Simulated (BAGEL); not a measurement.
**CHFGaN (SMILES N#[C][GaH][F]): HF/cc-pVDZ (density fitting with qzvpp-jkfit)**

What is the energy change on altering one bond length of CHFGaN at HF/cc-pVDZ (density fitting with qzvpp-jkfit)? 

Program for the calculation: BAGEL 1.2.2.

4 further runs of the same task are left out: 4 that didn't finish.

## 1. The molecule

The species is CHFGaN (5 atoms), meant as a singlet with charge 0. As SMILES, `N#[C][GaH][F]`. The shape is that of a PBE0-D4/def2-TZVP optimisation.

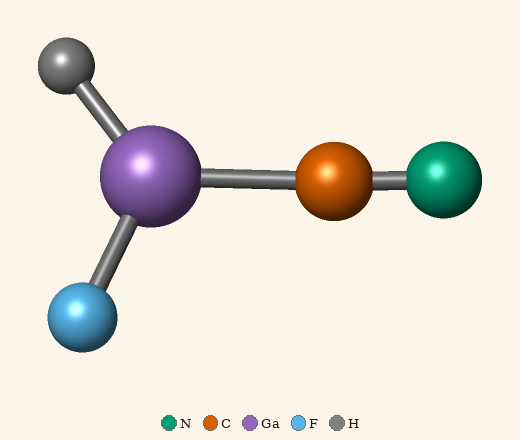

The structure, seen from a chosen angle (nitrogen teal, carbon orange, gallium purple, fluorine blue, hydrogen grey).

## 2. The energy at HF/cc-pVDZ (density fitting with qzvpp-jkfit)

hf.json

```json
{ "bagel" : [

{
  "title" : "molecule",
  "basis" : "cc-pvdz.json",
  "df_basis" : "qzvpp-jkfit",
  "angstrom" : true,
  "geometry" : [
    { "atom" : "N", "xyz" : [       1.214000,      -1.657200,       1.266000 ] },
    { "atom" : "C", "xyz" : [       0.641000,      -0.864700,       0.656300 ] },
    { "atom" : "Ga", "xyz" : [      -0.259700,       0.519000,      -0.345500 ] },
    { "atom" : "F", "xyz" : [      -1.724700,      -0.053500,      -1.092600 ] },
    { "atom" : "H", "xyz" : [       0.179200,       1.982700,      -0.525600 ] }
  ]
},

{ "title" : "hf" },

{ "title" : "print", "file" : "orbitals.molden", "orbitals" : true }

]}
```

The basis set cc-pVDZ is read from a file made from the Basis Set Exchange's data (not shown).

Launch:

```bash
$ BAGEL_NUM_THREADS=1 BAGEL hf.json > hf.out
```

What it wrote:

```text
* using 1 threads per process

  ===============================================================
  ===============================================================

  *** Geometry ***

  { "atom" : "N", "xyz" : [      2.294128,     -3.131654,      2.392393 ] },
  { "atom" : "C", "xyz" : [      1.211314,     -1.634046,      1.240227 ] },
  { "atom" : "Ga", "xyz" : [     -0.490762,      0.980768,     -0.652900 ] },
  { "atom" : "F", "xyz" : [     -3.259211,     -0.101100,     -2.064715 ] },
  { "atom" : "H", "xyz" : [      0.338639,      3.746760,     -0.993240 ] },

  Number of auxiliary basis functions:      513

  Since a DF basis is specified, we compute 2- and 3-index integrals:
    o Being stored without compression. Storage requirement is 0.022 GB

  Number of basis functions:       74
  Number of electrons      :       54

    * METHOD: MOLECULE                             0.25

  *** RHF ***

  === Nuclear Repulsion ===
   224.0305036451

      * DIIS with orbital gradients will be used.

  === RHF iteration (cc-pvdz.json) ===
      0      -2115.33009661          0.02095161           0.06
      1      -2115.44474280          0.01846051           0.05
      2      -2115.60006703          0.00184711           0.05
      3      -2115.60209090          0.00091087           0.05
      4      -2115.60261478          0.00019855           0.06
      5      -2115.60264180          0.00006734           0.07
      6      -2115.60264704          0.00003280           0.06
      7      -2115.60264850          0.00001549           0.07
      8      -2115.60264879          0.00000912           0.06
      9      -2115.60264890          0.00000369           0.07
     10      -2115.60264892          0.00000138           0.07
     11      -2115.60264892          0.00000046           0.06
     12      -2115.60264892          0.00000011           0.06
     13      -2115.60264892          0.00000005           0.07
     14      -2115.60264892          0.00000002           0.07
     15      -2115.60264892          0.00000001           0.06
     16      -2115.60264892          0.00000000           0.06
    * SCF iteration converged.

    * Permanent dipole moment:
           (   -0.165159,    -1.300154,     0.301825) a.u.

    * METHOD: HF                                   1.20

    * METHOD: PRINT                                0.01

  ===============================================================
```

Wall time 1.6 s (1 thread of Intel Xeon 6975P-C (Granite Rapids), shared host); peak memory 0.12 GiB.

## 3. The distorted shape at the same level

job.json

```json
{ "bagel": [

{
  "title": "molecule",
  "basis": "cc-pvdz.json",
  "df_basis": "qzvpp-jkfit",
  "angstrom": true,
  "geometry": [
    { "atom": "N", "xyz": [    1.148155,   -1.876790,    1.293019 ] },
    { "atom": "C", "xyz": [    0.575155,   -1.084290,    0.683319 ] },
    { "atom": "Ga", "xyz": [   -0.325545,    0.299410,   -0.318481 ] },
    { "atom": "F", "xyz": [   -1.790545,   -0.273090,   -1.065581 ] },
    { "atom": "H", "xyz": [    0.179200,    1.982700,   -0.525600 ] }
  ]
},
{ "title": "hf" },
{ "title": "print", "file": "orbitals.molden", "orbitals": true }

]}
```

The basis set cc-pVDZ is read from a file made from the Basis Set Exchange's data (not shown).

Launch:

```bash
$ BAGEL_NUM_THREADS=1 BAGEL job.json > job.out
```

What it wrote:

```text
* using 1 threads per process

  ===============================================================
  ===============================================================

  *** Geometry ***

  { "atom" : "N", "xyz" : [      2.169698,     -3.546619,      2.443452 ] },
  { "atom" : "C", "xyz" : [      1.086885,     -2.049011,      1.291286 ] },
  { "atom" : "Ga", "xyz" : [     -0.615191,      0.565803,     -0.601842 ] },
  { "atom" : "F", "xyz" : [     -3.383640,     -0.516065,     -2.013656 ] },
  { "atom" : "H", "xyz" : [      0.338639,      3.746760,     -0.993240 ] },

  Number of auxiliary basis functions:      513

  Since a DF basis is specified, we compute 2- and 3-index integrals:
    o Being stored without compression. Storage requirement is 0.022 GB

  Number of basis functions:       74
  Number of electrons      :       54

    * METHOD: MOLECULE                             0.30

  *** RHF ***

  === Nuclear Repulsion ===
   222.4302195395

      * DIIS with orbital gradients will be used.

  === RHF iteration (cc-pvdz.json) ===
      0      -2115.31751267          0.02095829           0.07
      1      -2115.43012758          0.01856374           0.07
      2      -2115.58767739          0.00186624           0.07
      3      -2115.58984123          0.00092181           0.06
      4      -2115.59038715          0.00020285           0.05
      5      -2115.59041549          0.00006850           0.05
      6      -2115.59042090          0.00003303           0.05
      7      -2115.59042236          0.00001558           0.05
      8      -2115.59042265          0.00000923           0.05
      9      -2115.59042276          0.00000382           0.05
     10      -2115.59042278          0.00000143           0.05
     11      -2115.59042278          0.00000048           0.05
     12      -2115.59042278          0.00000011           0.05
     13      -2115.59042279          0.00000005           0.05
     14      -2115.59042279          0.00000002           0.05
     15      -2115.59042279          0.00000001           0.05
     16      -2115.59042279          0.00000000           0.05
    * SCF iteration converged.

    * Permanent dipole moment:
           (   -0.142042,    -1.173849,     0.276960) a.u.

    * METHOD: HF                                   1.19

    * METHOD: PRINT                                0.01

  ===============================================================
```

Wall time 1.7 s (1 thread of Intel Xeon 6975P-C (Granite Rapids), shared host); peak memory 0.12 GiB.

## 4. Results

At HF/cc-pVDZ (density fitting with qzvpp-jkfit):

```
                                                          quantity           value
                                         first shape: total energy  -2115.60265 Eh
                                        first shape: dipole moment          3.42 D
                                          first shape: HOMO energy       -13.19 eV
                                          first shape: LUMO energy         0.44 eV
                                        first shape: HOMO–LUMO gap        13.63 eV
                                     distorted shape: total energy  -2115.59042 Eh
                                    distorted shape: dipole moment          3.09 D
                                      distorted shape: HOMO energy       -13.04 eV
                                      distorted shape: LUMO energy         0.39 eV
                                    distorted shape: HOMO–LUMO gap        13.43 eV
energy change with the Ga3–H5 bond stretched from 1.539 to 1.770 Å        0.333 eV
```

With the Ga3–H5 bond stretched from 1.539 to 1.770 Å the energy rises by 0.33 eV (7.7 kcal/mol). The first shape isn't relaxed at this level, so the change isn't measured from a minimum.
